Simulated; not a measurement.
# Run report: GeH3O2F (charge +1), geometry relaxation

The run: geometry relaxation of GeH3O2F, charge +1, multiplicity 2. Method and program: B3LYP/def2-SVP, UKS.

The geometry comes from this level: PBE0-D4/def2-TZVP.

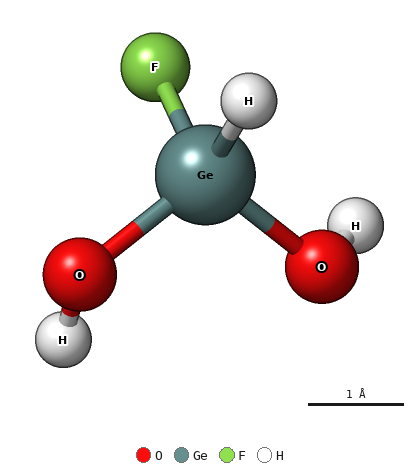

*The starting structure (ball-and-stick view, seen at a tilt). Sticks mark near contacts.*

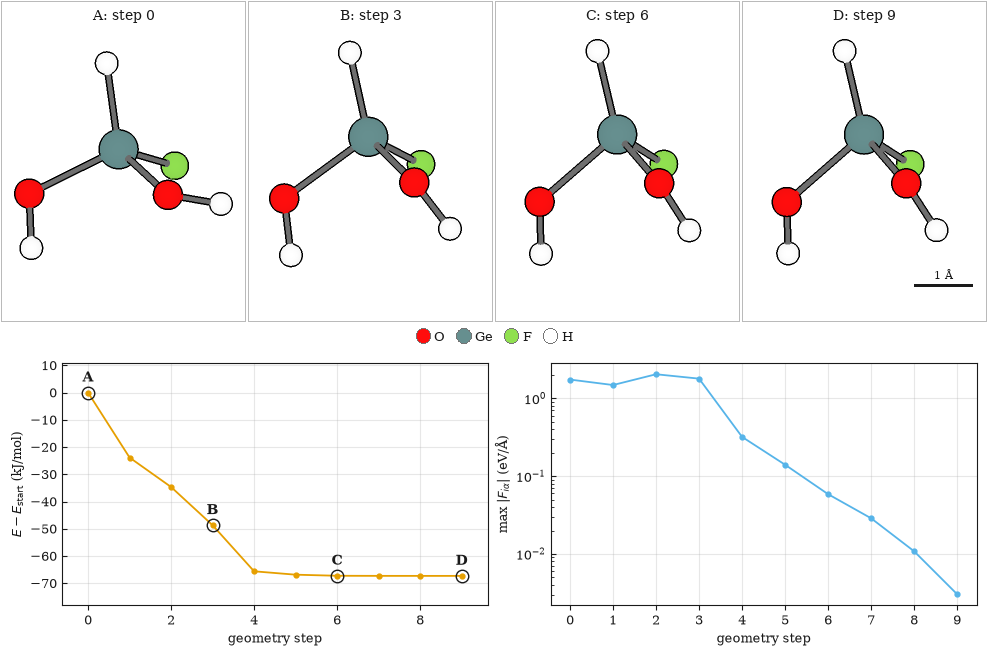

*Frames of the relaxation (ball-and-stick view, seen at a tilt) above the curves, on which the letters mark them (the first geometry is step 0 here and step 1 in the log).*

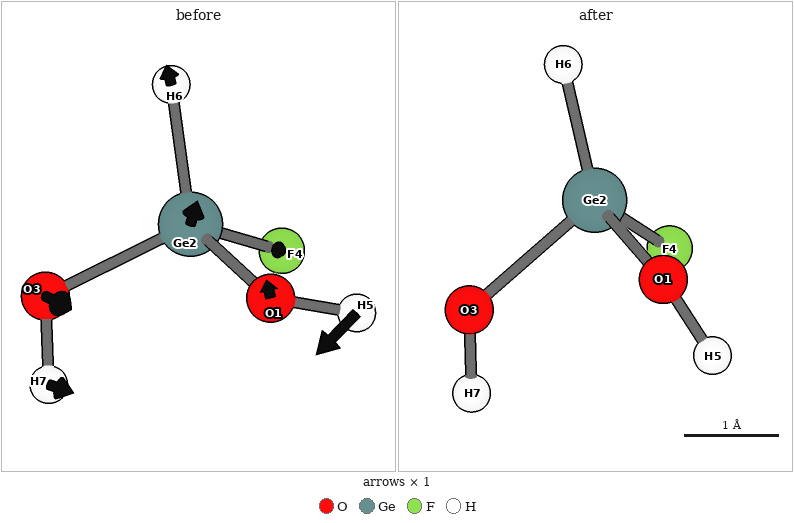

*Before (left) and after (right) the relaxation, at one scale (ball-and-stick view, seen at a tilt). The black arrows give the displacements, at true length.*

Over 9 geometry steps the energy falls by 67.3 kJ/mol. Largest force component: 1.7 eV/Å at the start, 0.003 eV/Å at the end. The largest move after the best rigid fit is that of H5, 0.64 Å. By element the largest moves are H 0.64 Å, O 0.53 Å, Ge 0.30 Å, F 0.17 Å. Among the contacts that change: Ge2–O3 1.748 → 1.825 Å, O1–Ge2 1.758 → 1.824 Å, Ge2–F4 1.736 → 1.702 Å, O1–H5 0.961 → 0.984 Å. Among the angles that change: O1–Ge2–O3 108.4° → 80.8°, F4–Ge2–H6 108.5° → 121.0°, Ge2–O1–H5 112.4° → 119.0°. (Atoms are counted from 1 in the order of the input.)

The input that produced these results follows, with the program's output.

Input file
```yaml
crystal:
  periodic: [false, false, false]
  atoms:
    - {symbol: O, position_ang: [-0.352900, 1.140300, -0.859300]}
    - {symbol: Ge, position_ang: [-0.107500, -0.026800, 0.432400]}
    - {symbol: O, position_ang: [1.518200, -0.656000, 0.307600]}
    - {symbol: F, position_ang: [-1.260300, -1.284500, 0.113200]}
    - {symbol: H, position_ang: [-1.209200, 1.041800, -1.283900]}
    - {symbol: H, position_ang: [-0.331400, 0.485800, 1.847500]}
    - {symbol: H, position_ang: [1.804400, -0.768700, -0.603100]}
basis:
  gaussian:
    orbitals: def2-SVP
relax: {}
magnetization:
  spin_polarized: true
  initial_magnetization: 1
total_charge: 1
hamiltonian:
  xc: {name: B3LYP}
```

Command:
```bash
dft run run.yaml --threads 1 --pin off --max-ram 3480MiB --events-out events.jsonl --progress --plain --runs-dir runs
```

The program's output
```
The last accepted step is kept in runs//last_step.txt (removed where the run ends without a failure and the disk answers)
Functional definition: B3LYP
  name "B3LYP"
  parameter a0 = 0.2
  parameter ax = 0.72
  parameter ac = 0.81
  exchange = (1 - a0 - ax)*slater_x + ax*b88_x + a0*exact_x
  correlation = (1 - ac)*vwn_rpa_c + ac*lyp_c
918 factors; integrals over basis functions are off by at most 2.9e-4 eV
mean field evaluation 1: about -63333.8025 eV, gradient 7.9e1 eV
mean field evaluation 2: about -63244.1618 eV, gradient 1.6e2 eV
mean field evaluation 4: about -63350.0398 eV, gradient 4.0e1 eV
mean field evaluation 8: about -63357.3153 eV, gradient 2.1e0 eV
mean field evaluation 16: about -63357.3573 eV, gradient 1.5e-2 eV
mean field evaluation 32: about -63357.2104 eV, gradient 1.7e0 eV
mean field -63357.35731258 eV, -2328.3399360782 hartree, gradient 2.2e-5 eV, S^2 0.758310; 4 other end points of the search recorded, 0 dependent functions left out
the calculation of the forces begins
reference -63357.35750123 eV, -2328.3399430108 hartree; 30, 29 occupied and 59, 60 virtual orbitals, 918 factors
relax step   1: F+E_penalty+E_count = -63357.35731258 eV  Δ(F+E_penalty+E_count) = +0.000e0 eV  max|allowed force component| = 1.748e0 eV/Å  Δτ_max = 0.0000 Å  (91 SCF iters, accepted)
these checks for a lower state are left out or cut short: starts, cluster_reference, orbital_swaps, neighbouring_geometries, increment
918 factors; integrals over basis functions are off by at most 3.1e-4 eV
mean field -63357.60453050 eV, -2328.3490211692 hartree, gradient 1.9e-5 eV, S^2 0.759428; 0 other end points of the search recorded, 0 dependent functions left out
the calculation of the forces begins
reference -63357.60472407 eV, -2328.3490282828 hartree; 30, 29 occupied and 59, 60 virtual orbitals, 918 factors
relax step   2: F+E_penalty+E_count = -63357.60453050 eV  Δ(F+E_penalty+E_count) = -2.472e-1 eV  max|allowed force component| = 1.487e0 eV/Å  Δτ_max = 0.1642 Å  (51 SCF iters, accepted)
these checks for a lower state are left out or cut short: starts, cluster_reference, orbital_swaps, neighbouring_geometries, increment
918 factors; integrals over basis functions are off by at most 3.2e-4 eV
mean field -63357.71652857 eV, -2328.3531370223 hartree, gradient 1.4e-5 eV, S^2 0.760820; 0 other end points of the search recorded, 0 dependent functions left out
the calculation of the forces begins
reference -63357.71672336 eV, -2328.3531441808 hartree; 30, 29 occupied and 59, 60 virtual orbitals, 918 factors
relax step   3: F+E_penalty+E_count = -63357.71652857 eV  Δ(F+E_penalty+E_count) = -1.120e-1 eV  max|allowed force component| = 2.047e0 eV/Å  Δτ_max = 0.1949 Å  (49 SCF iters, accepted)
these checks for a lower state are left out or cut short: starts, cluster_reference, orbital_swaps, neighbouring_geometries, increment
918 factors; integrals over basis functions are off by at most 3.2e-4 eV
mean field -63357.86189721 eV, -2328.3584792213 hartree, gradient 4.7e-5 eV, S^2 0.760159; 0 other end points of the search recorded, 0 dependent functions left out
the calculation of the forces begins
reference -63357.86209164 eV, -2328.3584863664 hartree; 30, 29 occupied and 59, 60 virtual orbitals, 918 factors
relax step   4: F+E_penalty+E_count = -63357.86189721 eV  Δ(F+E_penalty+E_count) = -1.454e-1 eV  max|allowed force component| = 1.797e0 eV/Å  Δτ_max = 0.1940 Å  (44 SCF iters, accepted)
these checks for a lower state are left out or cut short: starts, cluster_reference, orbital_swaps, neighbouring_geometries, increment
918 factors; integrals over basis functions are off by at most 3.2e-4 eV
mean field evaluation 64: about -63357.5218 eV, gradient 9.4e0 eV
mean field -63358.03728185 eV, -2328.3649244879 hartree, gradient 2.2e-5 eV, S^2 0.758292; 0 other end points of the search recorded, 0 dependent functions left out
the calculation of the forces begins
reference -63358.03747600 eV, -2328.3649316227 hartree; 30, 29 occupied and 59, 60 virtual orbitals, 918 factors
relax step   5: F+E_penalty+E_count = -63358.03728185 eV  Δ(F+E_penalty+E_count) = -1.754e-1 eV  max|allowed force component| = 3.200e-1 eV/Å  Δτ_max = 0.1999 Å  (44 SCF iters, accepted)
these checks for a lower state are left out or cut short: starts, cluster_reference, orbital_swaps, neighbouring_geometries, increment
919 factors; integrals over basis functions are off by at most 3.7e-4 eV
mean field -63358.05017719 eV, -2328.3653983831 hartree, gradient 1.7e-5 eV, S^2 0.757590; 0 other end points of the search recorded, 0 dependent functions left out
the calculation of the forces begins
reference -63358.05037093 eV, -2328.3654055026 hartree; 30, 29 occupied and 59, 60 virtual orbitals, 919 factors
relax step   6: F+E_penalty+E_count = -63358.05017719 eV  Δ(F+E_penalty+E_count) = -1.290e-2 eV  max|allowed force component| = 1.403e-1 eV/Å  Δτ_max = 0.0986 Å  (41 SCF iters, accepted)
these checks for a lower state are left out or cut short: starts, cluster_reference, orbital_swaps, neighbouring_geometries, increment
919 factors; integrals over basis functions are off by at most 3.4e-4 eV
mean field -63358.05428367 eV, -2328.3655492933 hartree, gradient 1.2e-5 eV, S^2 0.757592; 0 other end points of the search recorded, 0 dependent functions left out
the calculation of the forces begins
reference -63358.05447766 eV, -2328.3655564224 hartree; 30, 29 occupied and 59, 60 virtual orbitals, 919 factors
relax step   7: F+E_penalty+E_count = -63358.05428367 eV  Δ(F+E_penalty+E_count) = -4.106e-3 eV  max|allowed force component| = 5.867e-2 eV/Å  Δτ_max = 0.0421 Å  (40 SCF iters, accepted)
these checks for a lower state are left out or cut short: starts, cluster_reference, orbital_swaps, neighbouring_geometries, increment
919 factors; integrals over basis functions are off by at most 3.4e-4 eV
mean field -63358.05467103 eV, -2328.3655635283 hartree, gradient 7.1e-5 eV, S^2 0.757570; 0 other end points of the search recorded, 0 dependent functions left out
the calculation of the forces begins
reference -63358.05486488 eV, -2328.3655706522 hartree; 30, 29 occupied and 59, 60 virtual orbitals, 919 factors
relax step   8: F+E_penalty+E_count = -63358.05467103 eV  Δ(F+E_penalty+E_count) = -3.874e-4 eV  max|allowed force component| = 2.872e-2 eV/Å  Δτ_max = 0.0131 Å  (37 SCF iters, accepted)
these checks for a lower state are left out or cut short: starts, cluster_reference, orbital_swaps, neighbouring_geometries, increment
919 factors; integrals over basis functions are off by at most 3.4e-4 eV
mean field evaluation 96: about -63358.0548 eV, gradient 2.1e-5 eV
mean field -63358.05475083 eV, -2328.3655664612 hartree, gradient 2.1e-5 eV, S^2 0.757575; 0 other end points of the search recorded, 0 dependent functions left out
the calculation of the forces begins
reference -63358.05494463 eV, -2328.3655735831 hartree; 30, 29 occupied and 59, 60 virtual orbitals, 919 factors
relax step   9: F+E_penalty+E_count = -63358.05475083 eV  Δ(F+E_penalty+E_count) = -7.981e-5 eV  max|allowed force component| = 1.081e-2 eV/Å  Δτ_max = 0.0050 Å  (33 SCF iters, accepted)
these checks for a lower state are left out or cut short: starts, cluster_reference, orbital_swaps, neighbouring_geometries, increment
919 factors; integrals over basis functions are off by at most 3.4e-4 eV
mean field -63358.05476068 eV, -2328.3655668229 hartree, gradient 4.2e-5 eV, S^2 0.757572; 0 other end points of the search recorded, 0 dependent functions left out
the calculation of the forces begins
reference -63358.05495446 eV, -2328.3655739444 hartree; 30, 29 occupied and 59, 60 virtual orbitals, 919 factors
relax step  10: F+E_penalty+E_count = -63358.05476068 eV  Δ(F+E_penalty+E_count) = -9.843e-6 eV  max|allowed force component| = 3.030e-3 eV/Å  Δτ_max = 0.0015 Å  (29 SCF iters, accepted)
919 factors; integrals over basis functions are off by at most 3.4e-4 eV
mean field -63358.05476068 eV, -2328.3655668229 hartree, gradient 4.2e-5 eV, S^2 0.757572; 3 other end points of the search recorded, 0 dependent functions left out
the calculation of the forces begins
reference -63358.05495446 eV, -2328.3655739444 hartree; 30, 29 occupied and 59, 60 virtual orbitals, 919 factors
Total energy: -63358.05495446 eV, -2328.3655739444 hartree
Atom 0 at    -0.366971     1.181682    -0.656538 Å, force     0.000164     0.000677    -0.001625 eV/Å
Atom 1 at    -0.285710    -0.069540     0.668816 Å, force    -0.002028    -0.001765     0.003030 eV/Å
Atom 2 at     1.394718    -0.259168    -0.016084 Å, force     0.000396     0.000610     0.000277 eV/Å
Atom 3 at    -1.216705    -1.415948     0.201086 Å, force     0.001164     0.001510     0.000181 eV/Å
Atom 4 at    -0.648306     0.905079    -1.557493 Å, force    -0.000193     0.000268    -0.000195 eV/Å
Atom 5 at    -0.353952     0.473299     2.076988 Å, force     0.000134    -0.000551    -0.000847 eV/Å
Atom 6 at     1.538226    -0.883504    -0.762375 Å, force     0.000363    -0.000750    -0.000821 eV/Å
Dipole moment:     0.186349     0.111249    -0.262315 e Å
```

Trajectory as extended XYZ (Å, eV, eV/Å), 10 frames, from step=1 to step=10
```
7
Properties=species:S:1:pos:R:3:forces:R:3 step=1 energy=-63357.35731
O    -0.3529    1.1403   -0.8593    0.8454   0.9828  -0.0168
Ge   -0.1075   -0.0268    0.4324   -1.7483  -1.3912   1.4126
O     1.5182   -0.6560    0.3076    0.6743  -0.1748   0.2963
F    -1.2603   -1.2845    0.1132    0.4280   0.4345  -0.0025
H    -1.2092    1.0418   -1.2839   -0.9971  -0.0410  -0.9723
H    -0.3314    0.4858    1.8475    0.0735   0.4320   0.2041
H     1.8044   -0.7687   -0.6031    0.7242  -0.2423  -0.9214
7
Properties=species:S:1:pos:R:3:forces:R:3 step=2 energy=-63357.60453
O    -0.3653    1.1810   -0.7598   -0.9440   0.2038  -1.2201
Ge   -0.1512   -0.0646    0.5034   -1.2091  -0.8655   1.4871
O     1.5064   -0.6663    0.2611    0.3617   0.1382  -0.3993
F    -1.2912   -1.3003    0.1124    0.4016   0.3943   0.0083
H    -1.1214    0.9747   -1.4054    0.9873   0.3299   0.4895
H    -0.3202    0.5354    1.9120    0.1374  -0.0092  -0.2569
H     1.8043   -0.7280   -0.6693    0.2651  -0.1915  -0.1086
7
Properties=species:S:1:pos:R:3:forces:R:3 step=3 energy=-63357.71653
O    -0.3928    1.2032   -0.6823   -1.1767  -0.7310  -2.0465
Ge   -0.2113   -0.0905    0.5961   -0.2711  -0.2135   0.6304
O     1.4939   -0.5999    0.2019   -0.2445   0.4479  -0.6188
F    -1.2971   -1.3277    0.1193    0.2217   0.2054   0.0667
H    -0.9716    0.9231   -1.5189    1.4417   0.6959   1.8490
H    -0.3117    0.5551    1.9827    0.0634  -0.2435  -0.2460
H     1.7520   -0.7313   -0.7444   -0.0345  -0.1612   0.3651
7
Properties=species:S:1:pos:R:3:forces:R:3 step=4 energy=-63357.86190
O    -0.4059    1.1999   -0.6584   -0.4805  -0.7860  -1.7972
Ge   -0.2453   -0.0788    0.6416   -0.2772  -0.1102   0.3967
O     1.4589   -0.4831    0.1420   -0.1218   0.2638  -0.9188
F    -1.2763   -1.3539    0.1593    0.1285   0.1222   0.0450
H    -0.7893    0.8811   -1.5704    0.7735   0.6772   1.7665
H    -0.3221    0.5180    2.0413    0.0286  -0.1520  -0.1796
H     1.6413   -0.7513   -0.8009   -0.0511  -0.0150   0.6875
7
Properties=species:S:1:pos:R:3:forces:R:3 step=5 energy=-63358.03728
O    -0.3808    1.1839   -0.6574    0.1025  -0.2102   0.1780
Ge   -0.2915   -0.0862    0.6639    0.2560   0.3200  -0.1261
O     1.4167   -0.3175    0.0384   -0.2040  -0.0046  -0.3110
F    -1.2390   -1.4100    0.1844   -0.0835  -0.1208  -0.0138
H    -0.6869    0.9108   -1.5513    0.0232  -0.0066  -0.0219
H    -0.3335    0.5030    2.0554   -0.0426  -0.0818   0.0151
H     1.5764   -0.8520   -0.7791   -0.0518   0.1040   0.2796
7
Properties=species:S:1:pos:R:3:forces:R:3 step=6 energy=-63358.05018
O    -0.3925    1.1815   -0.6646    0.0557   0.0419   0.0460
Ge   -0.2962   -0.0634    0.6637    0.0455  -0.0663  -0.0167
O     1.3875   -0.2446   -0.0214   -0.0326   0.0865   0.1347
F    -1.2338   -1.4089    0.2050    0.0234   0.0088   0.0034
H    -0.6390    0.9105   -1.5769   -0.0331  -0.0352   0.0160
H    -0.3234    0.4488    2.0860   -0.0495   0.0454  -0.0430
H     1.5587   -0.8919   -0.7374   -0.0094  -0.0810  -0.1403
7
Properties=species:S:1:pos:R:3:forces:R:3 step=7 energy=-63358.05428
O    -0.3674    1.1767   -0.6547   -0.0058   0.0023  -0.0587
Ge   -0.2893   -0.0734    0.6702    0.0259   0.0193   0.0067
O     1.3943   -0.2647   -0.0103   -0.0033  -0.0234  -0.0442
F    -1.2285   -1.4131    0.2019    0.0002  -0.0174   0.0038
H    -0.6447    0.9000   -1.5580    0.0113   0.0134   0.0481
H    -0.3498    0.4769    2.0768   -0.0042  -0.0201  -0.0120
H     1.5467   -0.8704   -0.7716   -0.0241   0.0260   0.0563
7
Properties=species:S:1:pos:R:3:forces:R:3 step=8 energy=-63358.05467
O    -0.3688    1.1805   -0.6558    0.0022   0.0068  -0.0094
Ge   -0.2886   -0.0706    0.6684    0.0119  -0.0008   0.0086
O     1.3931   -0.2594   -0.0152    0.0099  -0.0222  -0.0261
F    -1.2215   -1.4162    0.2033    0.0005  -0.0035  -0.0029
H    -0.6451    0.9049   -1.5585   -0.0038  -0.0003   0.0003
H    -0.3507    0.4732    2.0764   -0.0057  -0.0019   0.0008
H     1.5429   -0.8805   -0.7641   -0.0150   0.0218   0.0287
7
Properties=species:S:1:pos:R:3:forces:R:3 step=9 energy=-63358.05475
O    -0.3662    1.1811   -0.6572   -0.0005  -0.0038   0.0083
Ge   -0.2858   -0.0700    0.6691    0.0049   0.0052  -0.0092
O     1.3953   -0.2590   -0.0155   -0.0108   0.0000   0.0023
F    -1.2181   -1.4156    0.2016    0.0039   0.0020  -0.0003
H    -0.6485    0.9048   -1.5580    0.0007  -0.0015   0.0006
H    -0.3537    0.4728    2.0773   -0.0003   0.0004  -0.0006
H     1.5384   -0.8822   -0.7629    0.0021  -0.0022  -0.0011
7
Properties=species:S:1:pos:R:3:forces:R:3 step=10 energy=-63358.05476
O    -0.3670    1.1817   -0.6565    0.0002   0.0007  -0.0016
Ge   -0.2857   -0.0695    0.6688   -0.0020  -0.0018   0.0030
O     1.3947   -0.2592   -0.0161    0.0004   0.0006   0.0003
F    -1.2167   -1.4159    0.2011    0.0012   0.0015   0.0002
H    -0.6483    0.9051   -1.5575   -0.0002   0.0003  -0.0002
H    -0.3540    0.4733    2.0770    0.0001  -0.0006  -0.0008
H     1.5382   -0.8835   -0.7624    0.0004  -0.0008  -0.0008
```

Summary

| quantity | value |
| --- | --- |
| outcome | converged |
| total energy | −2328.365574 hartree |
| basis functions | 89 |
| largest force | 0.004 eV/Å |
| ⟨S²⟩ | 0.758 |
| SCF solution under orbital rotations | stable |
| hardware | 1 thread of Arm Neoverse V2, 24 GiB of memory available, shared host |
| wall time | 68 s |
| peak memory | 0.27 GiB |
